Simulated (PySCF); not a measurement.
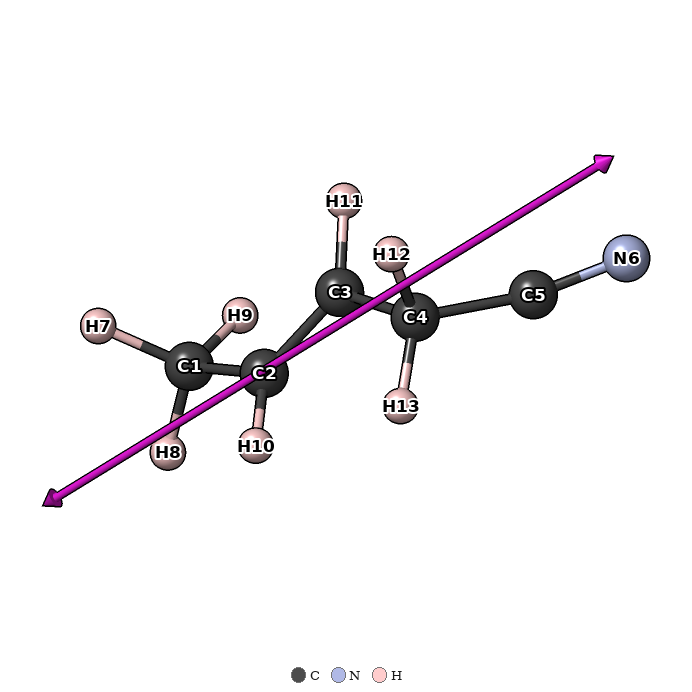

The double arrow shows the direction of the transition dipole to excited singlet state 2 (its length means nothing). Geometry: a frame of a GFN2-xTB molecular-dynamics simulation, not a minimum. Method: TDDFT PBE0/def2-SVPD, vertical, gas phase, core orbitals frozen in the response (PySCF 2.14.0).

Question: How is the transition polarised?

Answer: Close to the long direction C1···N6.

Question: Where does the transition lie, and how strong is it?

Answer: 6.88 eV (180 nm), oscillator strength 0.21, mainly HOMO → LUMO+1 (weight 0.65); transition dipole 2.85 D.

Run time: the TDDFT PBE0/def2-SVPD run behind this (13 atoms in its input) needed 14 s (wall time) on one thread of Arm Neoverse V2, with a peak memory of 0.74 GiB. The host was shared with other jobs.
